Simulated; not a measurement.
GaN: geometry relaxation

The run: geometry relaxation of GaN (slab, 6 atoms in the cell). Method and program: DFT, LDA, all-electron LAPW, scalar-relativistic.

It belongs to a series of runs on one base structure; here: atoms relaxed, LAPW.

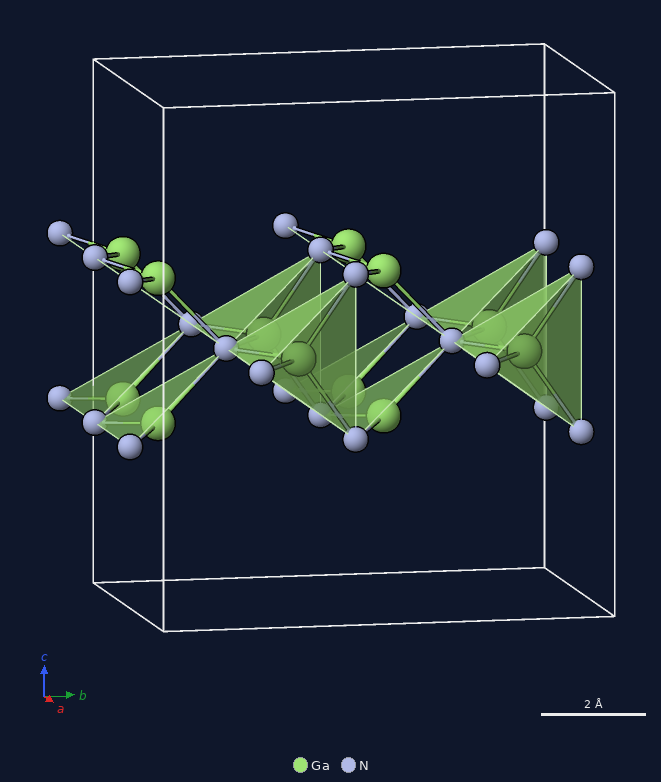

The structure as given in the input (polyhedral view of the 2 × 2 repeat of the cell, with the vacuum cut short, seen slightly off an axis; polyhedra are completed across the faces of the cell). An atom can appear more than once, as a periodic image.

## What the run reported

| quantity | value |
| --- | --- |
| outcome | refused by the program |
| hardware | 2 threads of Intel Xeon @ 2.90GHz (Ice Lake), 64 GiB of memory available, shared host |

## What went wrong

The program refused the input: “memory limit exceeded: the `scf loop` phase needs 4.33 GiB against the run's memory maximum of 4.00 GiB; largest carriers: full-potential basis 3.47 GiB, unmodelled-tail allowance 0.30 GiB, full-potential band sums 0.19 GiB, wavefunctions 0.12 GiB, density mixer 0.10 GiB …”

## The input
```yaml
crystal:
  lattice:
    - [3.1502581348, 0.0, 0.0]
    - [0.0, 4.4551377792, 0.0]
    - [0.0, 0.0, 19.1503]
  atoms:
    - { symbol: Ga, position: [0.25, 0.0927426509, 0.4260638222] }
    - { symbol: "N", position: [0.75, 0.8905406695, 0.4159322844] }
    - { symbol: Ga, position: [0.75, 0.6383759669, 0.5000000041] }
    - { symbol: "N", position: [0.25, 0.395057329, 0.4999999544] }
    - { symbol: Ga, position: [0.25, 0.092742781, 0.573936205] }
    - { symbol: "N", position: [0.75, 0.8905406027, 0.58406773] }
kpoints:
  mp_grid: { grid: [8, 6, 1] }
scf:
  occupations: { method: fermi_dirac, width: 0.02 }
hamiltonian:
  xc: lda
  pseudopotentials: { kind: all_electron, lapw: { basis_error: 0.001 } }
output:
  forces: true
  stress: true
  eigenvalues: true
relax:
  f_tol: 0.01
  max_steps: 12
efield:
  axis: 3
  amplitude: 0
  dipole_correction: true
```

Run as:
```bash
dft run input.yaml --threads 2 --pin off --max-ram 4096MiB --backend cpu --events-out ev --progress --plain --runs-dir out
```

## Log
```
The last accepted step is kept in [file] (removed where the run ends without a failure and the disk answers)
LAPW: plane waves up to 11.667 Å⁻¹, error target 1.0e-3 eV per atom; small_component_spin mean_spin; N in spheres of 0.768 Å, 7 of its electrons in bands, Dirac shells []; Ga in spheres of 1.002 Å, 21 of its electrons in bands, Dirac shells [] (how accurate: hamiltonian.pseudopotentials.lapw.basis_error, Limitations)
Engine: dft, x86_64-unknown-linux-gnu
Pseudopotentials: kind: all_electron
Pseudopotential: Ga, LAPW, valence charge 21, lapw/all_electron/scalar/gaussian/Ga, Koelling and Harmon's equation, gaussian nucleus
Pseudopotential: N, LAPW, valence charge 7, lapw/all_electron/scalar/gaussian/N, Koelling and Harmon's equation, gaussian nucleus
Functional definition: SPW92
  exchange = slater_x
  correlation = pw_c
Error: memory limit exceeded: the `scf loop` phase needs 4.33 GiB against the run's memory maximum of 4.00 GiB; largest carriers: full-potential basis 3.47 GiB, unmodelled-tail allowance 0.30 GiB, full-potential band sums 0.19 GiB, wavefunctions 0.12 GiB, density mixer 0.10 GiB; a smaller basis.ecutwfc or, where none is typed, a larger hamiltonian.pseudopotentials.lapw.basis_error lowers the `full-potential` rows, and so do fewer k-points and bands; a spill directory would not be enough: with 20 of 20 wavefunction blocks spilled the largest phase would still need 4.22 GiB
with nothing else changed it takes a maximum of at least 4.33 GiB, with nothing to spare, and 4.76 GiB leaves up to a tenth: --max-ram 4.76GiB where that set the maximum, else more of the term that did, and with no share typed, where 4.76 GiB is over 0.88 of the host's memory or its container's limit, a share of 0.88 or more that holds the maximum too (--max-ram-frac F), where one does; The budget is ten elevenths of this run's memory maximum, which was set by `override`, `--max-ram`. Only more of that lifts it, as far as the next of its terms, where there is one: `probe`, the memory found free on the host or within its container's limit (plus what this process already holds); `hard-limit-fraction`, `--max-ram-frac`'s share of the host's memory or its container's limit, at most the whole. Or run on fewer --threads (every phase holds memory for each worker), or reduce the deck (k-points, bands, cutoff, basis.xc_grid; a resume cannot: its deck is fixed); --dry-run prints the memory plan (there is none under scf.eigensolver.kind: dense, nor of a phonons: deck that is refused for the q-mesh of its integrals; under relax.cell it leaves out what runs after the relaxation; the manual's page Python interface lists what else it leaves out, under The engine at run.memory_plan())
```

Cost: the run behind this (6 atoms in its input) lasted 1.2 s of wall time on 2 threads of Intel Xeon Platinum 8375C (Ice Lake). The machine was shared, and the program was a development build.
